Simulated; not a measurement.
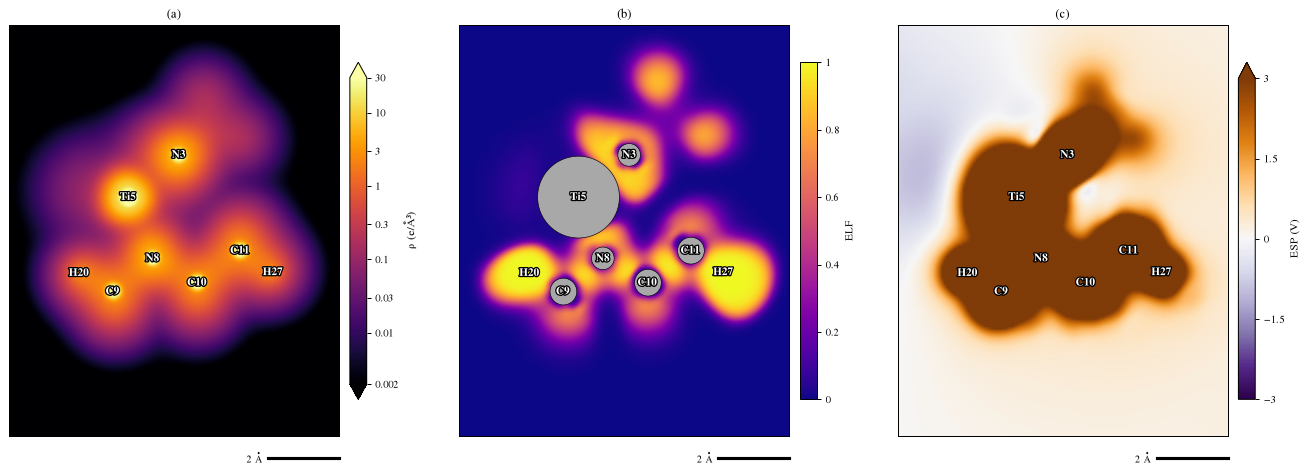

Figure. C6H16Cl2N2Ti. (a) electron density; (b) ELF; (c) electrostatic potential on the plane of atoms C9, N8 and C10. Grey discs cover the atomic cores in the ELF map.

Geometry: PBE0-D4/def2-TZVP.

The calculation used RKS PBE0-D4/def2-TZVPP.

| atom | x (Å) | y (Å) | z (Å) |
| --- | --- | --- | --- |
| C | -0.0453 | 1.0525 | -2.6401 |
| C | 1.2207 | 0.8791 | -1.8325 |
| N | 1.0455 | 0.9315 | -0.3964 |
| C | 2.3003 | 0.7055 | 0.2996 |
| Ti | -0.3954 | 1.2277 | 0.7398 |
| Cl | -2.0438 | 2.4048 | -0.1965 |
| Cl | 0.2590 | 2.2715 | 2.6172 |
| N | -1.1079 | -0.4229 | 1.2074 |
| C | -2.1985 | -0.2035 | 2.1412 |
| C | -0.9379 | -1.8246 | 0.9088 |
| C | 0.1580 | -2.1376 | -0.0817 |
| H | 0.1815 | 0.9231 | -3.7002 |
| H | -0.8021 | 0.3134 | -2.3649 |
| H | -0.4807 | 2.0416 | -2.5009 |
| H | 1.6827 | -0.0895 | -2.0777 |
| H | 1.9533 | 1.6452 | -2.1263 |
| H | 2.7540 | -0.2399 | -0.0238 |
| H | 3.0124 | 1.5147 | 0.0960 |
| H | 2.1557 | 0.6584 | 1.3811 |
| H | -2.3291 | 0.8605 | 2.3643 |
| H | -3.1468 | -0.5685 | 1.7277 |
| H | -2.0054 | -0.7115 | 3.0942 |
| H | -0.7465 | -2.3623 | 1.8499 |
| H | -1.8945 | -2.2160 | 0.5305 |
| H | 1.1329 | -1.8196 | 0.2895 |
| H | -0.0206 | -1.6485 | -1.0404 |
| H | 0.1968 | -3.2155 | -0.2523 |

Q: What do the fields say about this system?

A: The plane passes through N, Ti, C and H nuclei. C–N (1.44 Å): ρ at the midpoint is about 2 e/Å³; the ELF peaks at about 0.95 between the atoms, as expected for a shared electron pair. C–C (1.51 Å): the density is about 1.7 e/Å³ at the midpoint; the ELF peaks at about 0.95 between the atoms (a shared electron pair). Ti–N (1.86 Å): ρ at the midpoint is about 1 e/Å³; the ELF peaks at about 0.85 in the valence shell of N, 0.6 Å from its nucleus, and is about 0.30 at the midpoint. C–Ti (2.70 Å): ρ at the midpoint is about 0.39 e/Å³; the ELF is about 0.30 at the midpoint. C–H (1.09 Å): ρ at the midpoint is about 2 e/Å³; the ELF climbs to about 1 towards the hydrogen, as it does in any bond to H; a covalent bond by its length. Outside the dense part of the molecule the potential is most negative (−1.0 V) near Cl7, which lies off the plane.

Cost: the PBE0-D4/def2-TZVPP single point behind this (27 atoms in its input) needed 2.5 s (wall time) on one NVIDIA H100 GPU, with 11 threads of AMD EPYC 7R13. Launch command: `dft run in.yaml --threads 11 --pin off --events-out ev --progress --plain --max-ram 110592MiB --backend cuda --devices 0, --max-vram 75GiB`. The host was shared, and the program was a development build.
